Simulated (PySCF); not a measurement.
```tsv
atom	x (Å)	y (Å)	z (Å)
C	-1.6988	0.5627	0.4043
Si	-0.8951	-0.7642	-0.6772
N	0.8031	-0.7758	-0.3108
Si	1.8296	0.4558	0.3144
F	3.3005	-0.1992	0.2941
H	-2.7686	0.6162	0.2266
H	-1.5487	0.3548	1.4595
H	-1.2795	1.5437	0.1999
H	-1.3983	-2.1086	-0.3703
H	-1.1107	-0.4544	-2.0995
H	1.2931	-1.5985	-0.6260
H	1.5511	0.7410	1.7134
H	1.9179	1.6271	-0.5461
```

Geometry: GFN2-xTB.

Method: PySCF, PBE0/pcSseg-1, SCF density, gas phase, non-relativistic.

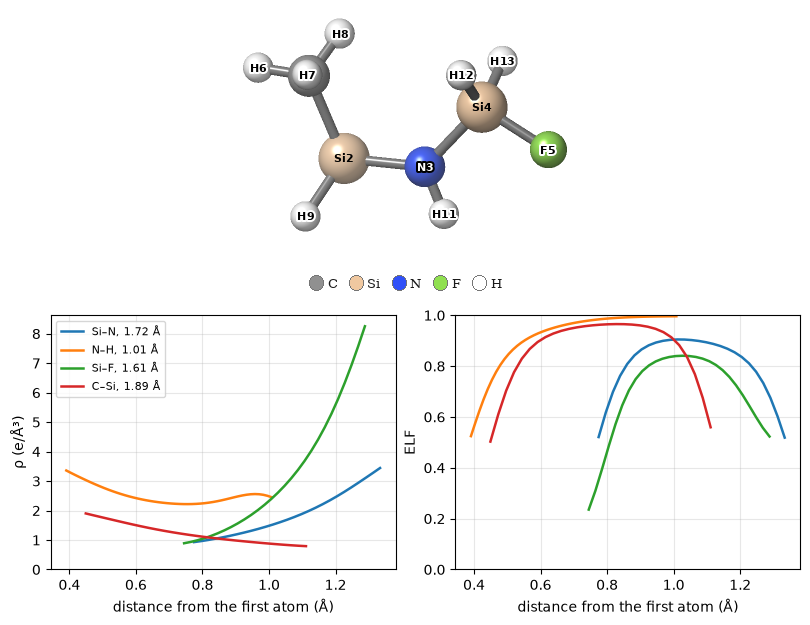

CH₈FNSi₂. Electron density and electron localisation function along straight lines between neighbouring atoms. The curves leave out the atomic cores. The structure is drawn too.

> What can be read from the curves?

Si–N (1.72 Å): ρ is about 1.1 e/Å³ halfway; the ELF peaks at about 0.90 between the atoms: a shared but strongly polarised pair.
N–H (1.01 Å): ρ at the midpoint is about 2.8 e/Å³; the ELF climbs to about 1 towards the hydrogen, as it does in any bond to H: a covalent bond by its length.
Si–F (1.61 Å): ρ is about 1.1 e/Å³ halfway; the ELF peaks at about 0.85 in the valence shell of F, 0.6 Å from its nucleus, and is about 0.50 at the midpoint.
C–Si (1.89 Å): the density is about 0.93 e/Å³ at the midpoint; the ELF peaks at about 0.95 between the atoms; a shared electron pair.

Cost: the PBE0/pcSseg-1 NMR shielding run behind this (13 atoms in its input) needed 35 s of wall time on one thread of Arm Neoverse N1, with a peak memory of 0.69 GiB. The host was shared with other jobs.
